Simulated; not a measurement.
## Molecular dynamics of TiH₂Cl₂OF₂ (part 1 of 3)

System: TiH₂Cl₂OF₂.
Method: RKS r2SCAN-D4/def2-SVP.

It belongs to a series of runs on one base structure; here: dynamics from the highest image of the converged band.

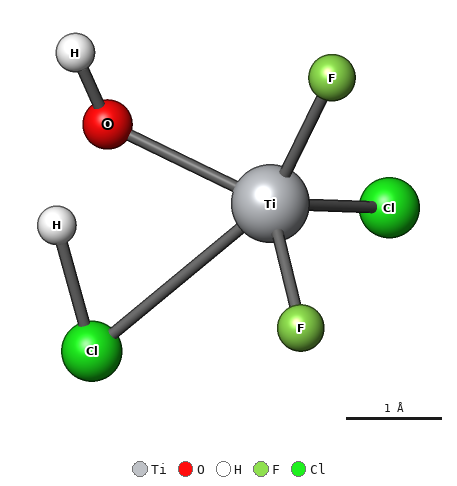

*The input geometry (ball-and-stick view, seen at a tilt). Sticks mark near contacts.*

**Input file**
```yaml
crystal:
  periodic: [false, false, false]
  atoms:
    - { symbol: Ti, position_ang: [-0.01876, -0.293437, 0.033139] }
    - { symbol: O, position_ang: [-0.272357, -0.340632, 1.922775] }
    - { symbol: H, position_ang: [-0.568199, 0.363594, 2.518242] }
    - { symbol: F, position_ang: [1.499545, 0.147416, -0.669223] }
    - { symbol: F, position_ang: [-0.868212, 1.214576, -0.089868] }
    - { symbol: Cl, position_ang: [-1.187316, -1.636781, -1.230346] }
    - { symbol: Cl, position_ang: [1.257746, -2.343309, 1.225871] }
    - { symbol: H, position_ang: [0.50645, -1.378126, 2.04231] }
basis:
  gaussian: { orbitals: def2-SVP }
hamiltonian:
  xc: r2scan
  dispersion: d4
md:
  timestep: 0.5
  n_steps: 200
  ensemble: nve
  temperature: 100.0
  initial_velocities: maxwell_boltzmann
  seed: 6967
```

Hardware: 4 threads of Arm Neoverse V1, 24 GiB of memory available, shared host.

Run as:
```bash
dft run input.yaml --threads 4 --pin off --max-ram 5120MiB --backend cpu --events-out ev --progress --plain --runs-dir out
```

**Output**
```
Engine: dft, aarch64-unknown-linux-gnu
Functional definition: r2SCAN
  parameter k0 = 0.174
  parameter k1 = 0.065
  parameter a1 = 4.9479
  exchange = r2scan_x(k0 = k0, k1 = k1, a1 = a1)
  correlation = r2scan_c
1325 factors; their error is unknown
mean field evaluation 1: about -55650.9515 eV, gradient 7.1e1 eV
mean field evaluation 2: about -55285.2683 eV, gradient 4.5e2 eV
mean field evaluation 4: about -55654.2189 eV, gradient 5.2e1 eV
mean field evaluation 8: about -55659.6644 eV, gradient 6.2e-1 eV
mean field evaluation 16: about -55659.6096 eV, gradient 3.2e-4 eV
mean field -55659.60955398 eV, -2045.4529236703 hartree, gradient 3.7e-5 eV, S^2 0.000000; 0 other end points of the search recorded, 0 dependent functions left out
the calculation of the forces begins
reference -55659.60959921 eV, -2045.4529253325 hartree; 42, 42 occupied and 77, 77 virtual orbitals, 1325 factors
md step     0: t =     0.00 fs  T =   100.0 K  F+E_penalty+E_count = -55659.66568403 eV  E_kin = 0.077556 eV  conserved = -55659.58812803 eV  (31 SCF iters)
these checks for a lower state are left out or cut short: starts, cluster_reference, orbital_swaps, neighbouring_geometries, increment
1325 factors; their error is unknown
mean field -55659.60915365 eV, -2045.4529089586 hartree, gradient 1.3e-5 eV, S^2 0.000000; 0 other end points of the search recorded, 0 dependent functions left out
the calculation of the forces begins
reference -55659.60919891 eV, -2045.4529106218 hartree; 42, 42 occupied and 77, 77 virtual orbitals, 1325 factors
md step     1: t =     0.50 fs  T =    99.5 K  F+E_penalty+E_count = -55659.66527875 eV  E_kin = 0.077153 eV  conserved = -55659.58812547 eV  (36 SCF iters)
[... from here on the SCF iterations and repeated set-up lines of each step are left out, up to the last step ...]
md step     2: t =     1.00 fs  T =    98.0 K  F+E_penalty+E_count = -55659.66411441 eV  E_kin = 0.075997 eV  conserved = -55659.58811782 eV  (35 SCF iters)
md step     3: t =     1.50 fs  T =    95.7 K  F+E_penalty+E_count = -55659.66231154 eV  E_kin = 0.074204 eV  conserved = -55659.58810761 eV  (36 SCF iters)
md step     4: t =     2.00 fs  T =    92.8 K  F+E_penalty+E_count = -55659.66003296 eV  E_kin = 0.071936 eV  conserved = -55659.58809733 eV  (36 SCF iters)
md step     5: t =     2.50 fs  T =    89.4 K  F+E_penalty+E_count = -55659.65744548 eV  E_kin = 0.069357 eV  conserved = -55659.58808860 eV  (35 SCF iters)
md step     6: t =     3.00 fs  T =    85.9 K  F+E_penalty+E_count = -55659.65469496 eV  E_kin = 0.066614 eV  conserved = -55659.58808062 eV  (36 SCF iters)
md step     7: t =     3.50 fs  T =    82.3 K  F+E_penalty+E_count = -55659.65190913 eV  E_kin = 0.063836 eV  conserved = -55659.58807325 eV  (36 SCF iters)
md step     8: t =     4.00 fs  T =    78.8 K  F+E_penalty+E_count = -55659.64921247 eV  E_kin = 0.061148 eV  conserved = -55659.58806456 eV  (35 SCF iters)
md step     9: t =     4.50 fs  T =    75.7 K  F+E_penalty+E_count = -55659.64674948 eV  E_kin = 0.058695 eV  conserved = -55659.58805403 eV  (36 SCF iters)
md step    10: t =     5.00 fs  T =    73.0 K  F+E_penalty+E_count = -55659.64469202 eV  E_kin = 0.056649 eV  conserved = -55659.58804252 eV  (35 SCF iters)
md step    11: t =     5.50 fs  T =    71.2 K  F+E_penalty+E_count = -55659.64322507 eV  E_kin = 0.055193 eV  conserved = -55659.58803210 eV  (36 SCF iters)
md step    12: t =     6.00 fs  T =    70.3 K  F+E_penalty+E_count = -55659.64251436 eV  E_kin = 0.054489 eV  conserved = -55659.58802517 eV  (36 SCF iters)
md step    13: t =     6.50 fs  T =    70.5 K  F+E_penalty+E_count = -55659.64266887 eV  E_kin = 0.054645 eV  conserved = -55659.58802345 eV  (36 SCF iters)
md step    14: t =     7.00 fs  T =    71.8 K  F+E_penalty+E_count = -55659.64371396 eV  E_kin = 0.055687 eV  conserved = -55659.58802725 eV  (36 SCF iters)
md step    15: t =     7.50 fs  T =    74.2 K  F+E_penalty+E_count = -55659.64558653 eV  E_kin = 0.057551 eV  conserved = -55659.58803522 eV  (36 SCF iters)
md step    16: t =     8.00 fs  T =    77.5 K  F+E_penalty+E_count = -55659.64815533 eV  E_kin = 0.060110 eV  conserved = -55659.58804521 eV  (36 SCF iters)
md step    17: t =     8.50 fs  T =    81.5 K  F+E_penalty+E_count = -55659.65125771 eV  E_kin = 0.063203 eV  conserved = -55659.58805460 eV  (33 SCF iters)
md step    18: t =     9.00 fs  T =    86.0 K  F+E_penalty+E_count = -55659.65474020 eV  E_kin = 0.066679 eV  conserved = -55659.58806150 eV  (36 SCF iters)
md step    19: t =     9.50 fs  T =    90.8 K  F+E_penalty+E_count = -55659.65848713 eV  E_kin = 0.070422 eV  conserved = -55659.58806555 eV  (35 SCF iters)
md step    20: t =    10.00 fs  T =    95.9 K  F+E_penalty+E_count = -55659.66242758 eV  E_kin = 0.074360 eV  conserved = -55659.58806754 eV  (36 SCF iters)
md step    21: t =    10.50 fs  T =   101.2 K  F+E_penalty+E_count = -55659.66652398 eV  E_kin = 0.078455 eV  conserved = -55659.58806860 eV  (36 SCF iters)
md step    22: t =    11.00 fs  T =   106.6 K  F+E_penalty+E_count = -55659.67075504 eV  E_kin = 0.082686 eV  conserved = -55659.58806914 eV  (36 SCF iters)
md step    23: t =    11.50 fs  T =   112.2 K  F+E_penalty+E_count = -55659.67510963 eV  E_kin = 0.087041 eV  conserved = -55659.58806829 eV  (36 SCF iters)
md step    24: t =    12.00 fs  T =   118.0 K  F+E_penalty+E_count = -55659.67960132 eV  E_kin = 0.091537 eV  conserved = -55659.58806398 eV  (36 SCF iters)
md step    25: t =    12.50 fs  T =   124.1 K  F+E_penalty+E_count = -55659.68429987 eV  E_kin = 0.096246 eV  conserved = -55659.58805407 eV  (36 SCF iters)
md step    26: t =    13.00 fs  T =   130.6 K  F+E_penalty+E_count = -55659.68936355 eV  E_kin = 0.101326 eV  conserved = -55659.58803803 eV  (36 SCF iters)
md step    27: t =    13.50 fs  T =   138.0 K  F+E_penalty+E_count = -55659.69505007 eV  E_kin = 0.107033 eV  conserved = -55659.58801735 eV  (36 SCF iters)
md step    28: t =    14.00 fs  T =   146.6 K  F+E_penalty+E_count = -55659.70169300 eV  E_kin = 0.113697 eV  conserved = -55659.58799607 eV  (36 SCF iters)
md step    29: t =    14.50 fs  T =   156.9 K  F+E_penalty+E_count = -55659.70963874 eV  E_kin = 0.121658 eV  conserved = -55659.58798103 eV  (35 SCF iters)
md step    30: t =    15.00 fs  T =   169.1 K  F+E_penalty+E_count = -55659.71914929 eV  E_kin = 0.131169 eV  conserved = -55659.58797983 eV  (35 SCF iters)
md step    31: t =    15.50 fs  T =   183.5 K  F+E_penalty+E_count = -55659.73028773 eV  E_kin = 0.142287 eV  conserved = -55659.58800080 eV  (35 SCF iters)
md step    32: t =    16.00 fs  T =   199.5 K  F+E_penalty+E_count = -55659.74279898 eV  E_kin = 0.154747 eV  conserved = -55659.58805153 eV  (35 SCF iters)
md step    33: t =    16.50 fs  T =   216.5 K  F+E_penalty+E_count = -55659.75600753 eV  E_kin = 0.167871 eV  conserved = -55659.58813680 eV  (35 SCF iters)
md step    34: t =    17.00 fs  T =   232.7 K  F+E_penalty+E_count = -55659.76876581 eV  E_kin = 0.180512 eV  conserved = -55659.58825425 eV  (35 SCF iters)
md step    35: t =    17.50 fs  T =   246.4 K  F+E_penalty+E_count = -55659.77951679 eV  E_kin = 0.191129 eV  conserved = -55659.58838773 eV  (35 SCF iters)
md step    36: t =    18.00 fs  T =   255.4 K  F+E_penalty+E_count = -55659.78656331 eV  E_kin = 0.198062 eV  conserved = -55659.58850139 eV  (34 SCF iters)
md step    37: t =    18.50 fs  T =   258.0 K  F+E_penalty+E_count = -55659.78862399 eV  E_kin = 0.200085 eV  conserved = -55659.58853947 eV  (35 SCF iters)
md step    38: t =    19.00 fs  T =   254.3 K  F+E_penalty+E_count = -55659.78563999 eV  E_kin = 0.197191 eV  conserved = -55659.58844860 eV  (35 SCF iters)
md step    39: t =    19.50 fs  T =   246.6 K  F+E_penalty+E_count = -55659.77949193 eV  E_kin = 0.191270 eV  conserved = -55659.58822184 eV  (37 SCF iters)
md step    40: t =    20.00 fs  T =   239.9 K  F+E_penalty+E_count = -55659.77397833 eV  E_kin = 0.186037 eV  conserved = -55659.58794165 eV  (36 SCF iters)
md step    41: t =    20.50 fs  T =   239.5 K  F+E_penalty+E_count = -55659.77350261 eV  E_kin = 0.185740 eV  conserved = -55659.58776221 eV  (36 SCF iters)
md step    42: t =    21.00 fs  T =   248.8 K  F+E_penalty+E_count = -55659.78079512 eV  E_kin = 0.192986 eV  conserved = -55659.58780936 eV  (36 SCF iters)
md step    43: t =    21.50 fs  T =   267.0 K  F+E_penalty+E_count = -55659.79511868 eV  E_kin = 0.207045 eV  conserved = -55659.58807364 eV  (36 SCF iters)
md step    44: t =    22.00 fs  T =   288.9 K  F+E_penalty+E_count = -55659.81244838 eV  E_kin = 0.224039 eV  conserved = -55659.58840956 eV  (36 SCF iters)
md step    45: t =    22.50 fs  T =   308.1 K  F+E_penalty+E_count = -55659.82762515 eV  E_kin = 0.238980 eV  conserved = -55659.58864484 eV  (36 SCF iters)
md step    46: t =    23.00 fs  T =   320.1 K  F+E_penalty+E_count = -55659.83693406 eV  E_kin = 0.248244 eV  conserved = -55659.58868988 eV  (36 SCF iters)
md step    47: t =    23.50 fs  T =   323.6 K  F+E_penalty+E_count = -55659.83952641 eV  E_kin = 0.250967 eV  conserved = -55659.58855952 eV  (35 SCF iters)
md step    48: t =    24.00 fs  T =   321.0 K  F+E_penalty+E_count = -55659.83728474 eV  E_kin = 0.248955 eV  conserved = -55659.58832927 eV  (35 SCF iters)
md step    49: t =    24.50 fs  T =   316.7 K  F+E_penalty+E_count = -55659.83371700 eV  E_kin = 0.245633 eV  conserved = -55659.58808362 eV  (35 SCF iters)
md step    50: t =    25.00 fs  T =   315.6 K  F+E_penalty+E_count = -55659.83264783 eV  E_kin = 0.244760 eV  conserved = -55659.58788779 eV  (35 SCF iters)
md step    51: t =    25.50 fs  T =   321.5 K  F+E_penalty+E_count = -55659.83716187 eV  E_kin = 0.249379 eV  conserved = -55659.58778313 eV  (35 SCF iters)
md step    52: t =    26.00 fs  T =   336.7 K  F+E_penalty+E_count = -55659.84891099 eV  E_kin = 0.261119 eV  conserved = -55659.58779239 eV  (36 SCF iters)
md step    53: t =    26.50 fs  T =   360.8 K  F+E_penalty+E_count = -55659.86773419 eV  E_kin = 0.279810 eV  conserved = -55659.58792385 eV  (36 SCF iters)
md step    54: t =    27.00 fs  T =   391.2 K  F+E_penalty+E_count = -55659.89154110 eV  E_kin = 0.303373 eV  conserved = -55659.58816856 eV  (36 SCF iters)
md step    55: t =    27.50 fs  T =   422.9 K  F+E_penalty+E_count = -55659.91650764 eV  E_kin = 0.328020 eV  conserved = -55659.58848811 eV  (37 SCF iters)
md step    56: t =    28.00 fs  T =   449.9 K  F+E_penalty+E_count = -55659.93775636 eV  E_kin = 0.348956 eV  conserved = -55659.58880058 eV  (34 SCF iters)
md step    57: t =    28.50 fs  T =   466.4 K  F+E_penalty+E_count = -55659.95071369 eV  E_kin = 0.361735 eV  conserved = -55659.58897829 eV  (36 SCF iters)
md step    58: t =    29.00 fs  T =   469.6 K  F+E_penalty+E_count = -55659.95308982 eV  E_kin = 0.364201 eV  conserved = -55659.58888920 eV  (36 SCF iters)
md step    59: t =    29.50 fs  T =   461.9 K  F+E_penalty+E_count = -55659.94675926 eV  E_kin = 0.358257 eV  conserved = -55659.58850257 eV  (36 SCF iters)
md step    60: t =    30.00 fs  T =   451.3 K  F+E_penalty+E_count = -55659.93801745 eV  E_kin = 0.350034 eV  conserved = -55659.58798390 eV  (36 SCF iters)
md step    61: t =    30.50 fs  T =   447.8 K  F+E_penalty+E_count = -55659.93492372 eV  E_kin = 0.347274 eV  conserved = -55659.58764979 eV  (36 SCF iters)
md step    62: t =    31.00 fs  T =   457.5 K  F+E_penalty+E_count = -55659.94256874 eV  E_kin = 0.354836 eV  conserved = -55659.58773270 eV  (36 SCF iters)
md step    63: t =    31.50 fs  T =   479.0 K  F+E_penalty+E_count = -55659.95969026 eV  E_kin = 0.371522 eV  conserved = -55659.58816787 eV  (36 SCF iters)
md step    64: t =    32.00 fs  T =   504.1 K  F+E_penalty+E_count = -55659.97961661 eV  E_kin = 0.390961 eV  conserved = -55659.58865584 eV  (36 SCF iters)
md step    65: t =    32.50 fs  T =   523.2 K  F+E_penalty+E_count = -55659.99467171 eV  E_kin = 0.405750 eV  conserved = -55659.58892192 eV  (36 SCF iters)
md step    66: t =    33.00 fs  T =   530.6 K  F+E_penalty+E_count = -55660.00037248 eV  E_kin = 0.411489 eV  conserved = -55659.58888390 eV  (37 SCF iters)
md step    67: t =    33.50 fs  T =   526.4 K  F+E_penalty+E_count = -55659.99687773 eV  E_kin = 0.408253 eV  conserved = -55659.58862425 eV  (36 SCF iters)
md step    68: t =    34.00 fs  T =   515.3 K  F+E_penalty+E_count = -55659.98790732 eV  E_kin = 0.399627 eV  conserved = -55659.58828035 eV  (36 SCF iters)
md step    69: t =    34.50 fs  T =   503.8 K  F+E_penalty+E_count = -55659.97868494 eV  E_kin = 0.390719 eV  conserved = -55659.58796619 eV  (36 SCF iters)
md step    70: t =    35.00 fs  T =   498.2 K  F+E_penalty+E_count = -55659.97411253 eV  E_kin = 0.386360 eV  conserved = -55659.58775233 eV  (36 SCF iters)
md step    71: t =    35.50 fs  T =   502.7 K  F+E_penalty+E_count = -55659.97757028 eV  E_kin = 0.389894 eV  conserved = -55659.58767672 eV  (36 SCF iters)
md step    72: t =    36.00 fs  T =   519.0 K  F+E_penalty+E_count = -55659.99025230 eV  E_kin = 0.402495 eV  conserved = -55659.58775716 eV  (36 SCF iters)
md step    73: t =    36.50 fs  T =   545.3 K  F+E_penalty+E_count = -55660.01087284 eV  E_kin = 0.422879 eV  conserved = -55659.58799357 eV  (36 SCF iters)
md step    74: t =    37.00 fs  T =   576.8 K  F+E_penalty+E_count = -55660.03572928 eV  E_kin = 0.447377 eV  conserved = -55659.58835188 eV  (37 SCF iters)
md step    75: t =    37.50 fs  T =   606.8 K  F+E_penalty+E_count = -55660.05934713 eV  E_kin = 0.470608 eV  conserved = -55659.58873866 eV  (33 SCF iters)
md step    76: t =    38.00 fs  T =   628.0 K  F+E_penalty+E_count = -55660.07604737 eV  E_kin = 0.487057 eV  conserved = -55659.58898989 eV  (35 SCF iters)
md step    77: t =    38.50 fs  T =   636.4 K  F+E_penalty+E_count = -55660.08250153 eV  E_kin = 0.493581 eV  conserved = -55659.58892064 eV  (36 SCF iters)
md step    78: t =    39.00 fs  T =   634.3 K  F+E_penalty+E_count = -55660.08039137 eV  E_kin = 0.491919 eV  conserved = -55659.58847244 eV  (36 SCF iters)
md step    79: t =    39.50 fs  T =   630.7 K  F+E_penalty+E_count = -55660.07698397 eV  E_kin = 0.489117 eV  conserved = -55659.58786685 eV  (37 SCF iters)
md step    80: t =    40.00 fs  T =   637.0 K  F+E_penalty+E_count = -55660.08158723 eV  E_kin = 0.494049 eV  conserved = -55659.58753840 eV  (36 SCF iters)
md step    81: t =    40.50 fs  T =   659.3 K  F+E_penalty+E_count = -55660.09912886 eV  E_kin = 0.511354 eV  conserved = -55659.58777463 eV  (37 SCF iters)
md step    82: t =    41.00 fs  T =   693.2 K  F+E_penalty+E_count = -55660.12604762 eV  E_kin = 0.537629 eV  conserved = -55659.58841851 eV  (37 SCF iters)
md step    83: t =    41.50 fs  T =   726.7 K  F+E_penalty+E_count = -55660.15259098 eV  E_kin = 0.563569 eV  conserved = -55659.58902175 eV  (37 SCF iters)
md step    84: t =    42.00 fs  T =   748.0 K  F+E_penalty+E_count = -55660.16938384 eV  E_kin = 0.580134 eV  conserved = -55659.58925022 eV  (36 SCF iters)
md step    85: t =    42.50 fs  T =   752.3 K  F+E_penalty+E_count = -55660.17255402 eV  E_kin = 0.583480 eV  conserved = -55659.58907352 eV  (36 SCF iters)
md step    86: t =    43.00 fs  T =   742.4 K  F+E_penalty+E_count = -55660.16447057 eV  E_kin = 0.575809 eV  conserved = -55659.58866145 eV  (36 SCF iters)
md step    87: t =    43.50 fs  T =   726.1 K  F+E_penalty+E_count = -55660.15133652 eV  E_kin = 0.563122 eV  conserved = -55659.58821482 eV  (36 SCF iters)
md step    88: t =    44.00 fs  T =   712.0 K  F+E_penalty+E_count = -55660.14010025 eV  E_kin = 0.552224 eV  conserved = -55659.58787602 eV  (37 SCF iters)
md step    89: t =    44.50 fs  T =   707.1 K  F+E_penalty+E_count = -55660.13611579 eV  E_kin = 0.548391 eV  conserved = -55659.58772515 eV  (36 SCF iters)
md step    90: t =    45.00 fs  T =   714.3 K  F+E_penalty+E_count = -55660.14178463 eV  E_kin = 0.553990 eV  conserved = -55659.58779481 eV  (36 SCF iters)
```

Cost: the r2SCAN-D4/def2-SVP dynamics run behind this (8 atoms in its input) needed 15 min on 4 threads of Arm Neoverse V1. The machine was shared, and the program was a development build.
